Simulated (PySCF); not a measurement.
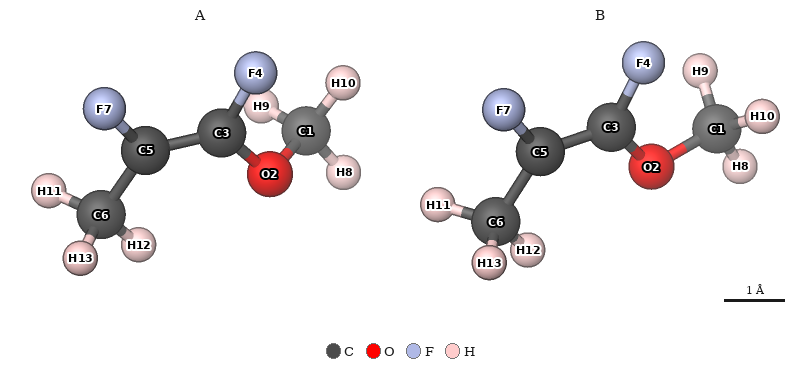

Two geometries of C4H6F2O, drawn at one scale. One is the start of a relaxation, the other its converged end. A ball-and-stick model, seen from a free direction.

Computed with PBE0-D3(BJ)/def2-SVP geometry optimisation, gas phase in PySCF. 

> Which of the two is the end point?

Structure A is the relaxed one. The start comes from GFN2-xTB. Its atoms were then displaced at random by about 0.01 Å. H9 moves most after the best rigid fit: 0.92 Å. By element the largest moves are H 0.92 Å, O 0.58 Å, F 0.52 Å, C 0.37 Å. Among the contacts that change: C1–H8 1.064 → 1.097 Å, C1–O2 1.389 → 1.418 Å, C1–H9 1.131 → 1.104 Å, C6–H13 1.076 → 1.102 Å. Bond angles that change, for instance: O2–C3–F4 118.2° → 114.7°. Among other motions, groups turn about O2–C3 by about 50°. The energy falls by 4.24 kcal/mol in 8 geometry steps. The run took 2.2 min on 1 thread of Intel(R) Xeon(R) Processor @ 2.50GHz (shared host).
